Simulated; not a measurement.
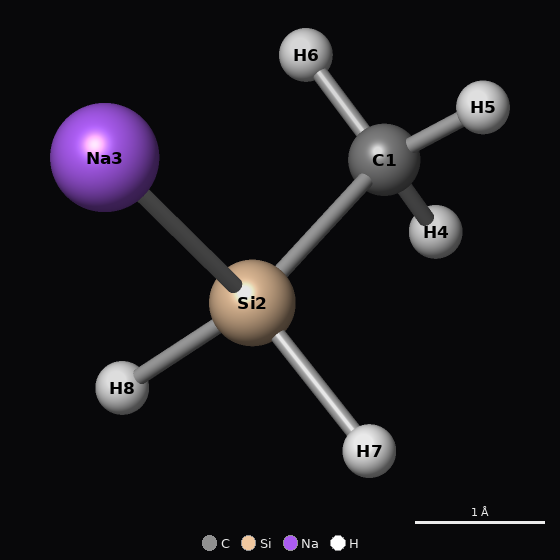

The picture comes from a calculation with the program.

The atoms are numbered. Geometry: moved along internal coordinates away from the minimum.

Estimate the angles Si2–C1–H4, Si2–C1–H5, Si2–C1–H6, H4–C1–H5, H4–C1–H6, H5–C1–H6, C1–Si2–Na3, C1–Si2–H7, C1–Si2–H8, Na3–Si2–H7, Na3–Si2–H8, H7–Si2–H8.

| angle | degrees |
| --- | --- |
| Si2–C1–H4 | 111.6 |
| Si2–C1–H5 | 110.7 |
| Si2–C1–H6 | 110.7 |
| H4–C1–H5 | 108.0 |
| H4–C1–H6 | 108.0 |
| H5–C1–H6 | 107.5 |
| C1–Si2–Na3 | 118.5 |
| C1–Si2–H7 | 104.9 |
| C1–Si2–H8 | 104.9 |
| Na3–Si2–H7 | 112.6 |
| Na3–Si2–H8 | 112.6 |
| H7–Si2–H8 | 101.7 |

The run behind this (8 atoms in its input) took 3 s on 2 threads (processor not recorded). The program was a development build.
